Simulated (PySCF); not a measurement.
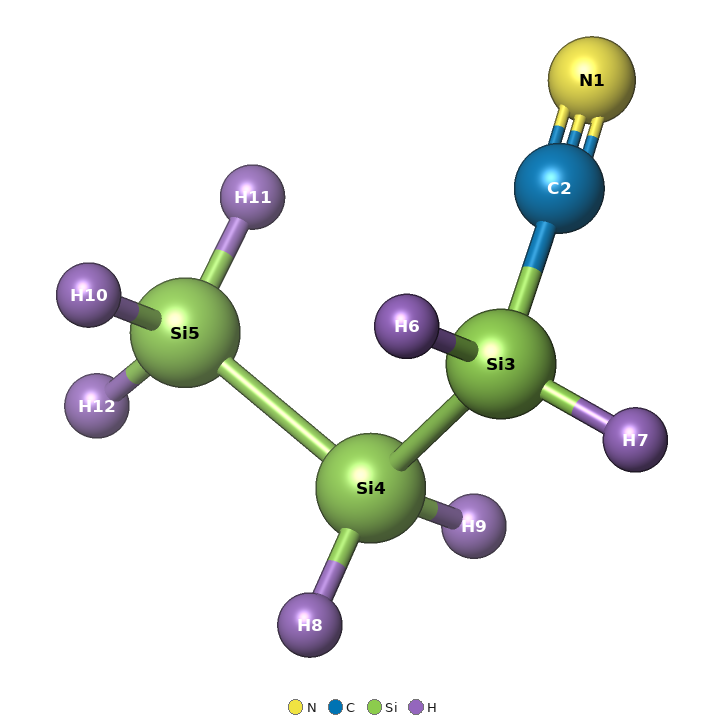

Computed geometry: PBE0-D3(BJ)/def2-SVP optimisation. No frequency run is at hand to confirm it as a minimum. Properties computed with B3LYP/pcJ-1 indirect spin-spin coupling, non-relativistic, gas phase (PySCF 2.14.0). Isotopes: 13C, 1H, 15N, 29Si.

Give the spin–spin coupling constants of these pairs, with the number of bonds between them: C2/Si3, Si3/Si4, Si3/H7, Si4/Si5, Si5/H10, Si3/Si5, Si3/H9, Si4/H11, Si4/H10, Si4/H6, Si4/H7, Si5/H8, N1/H7, N1/H6.

| pair | bonds apart | J (Hz) |
| --- | --- | --- |
| C2, Si3 | 1 | −59.8 |
| Si3, Si4 | 1 | 69.6 |
| Si3, H7 | 1 | −239.5 |
| Si4, Si5 | 1 | 67.5 |
| Si5, H10 | 1 | −214.4 |
| Si3, Si5 | 2 | 3.9 |
| Si3, H9 | 2 | −4.0 |
| Si4, H11 | 2 | −8.4 |
| Si4, H10 | 2 | −9.2 |
| Si4, H6 | 2 | −10.1 |
| Si4, H7 | 2 | −6.4 |
| Si5, H8 | 2 | −5.4 |
| N1, H7 | 3 | −1.2 |
| N1, H6 | 3 | −1.2 |

Cost: the B3LYP/pcJ-1 indirect spin-spin coupling run behind this (12 atoms in its input) needed 49 s of wall time on one thread of Arm Neoverse V1, with a peak memory of 0.98 GiB. The host was shared, so the time is rough.
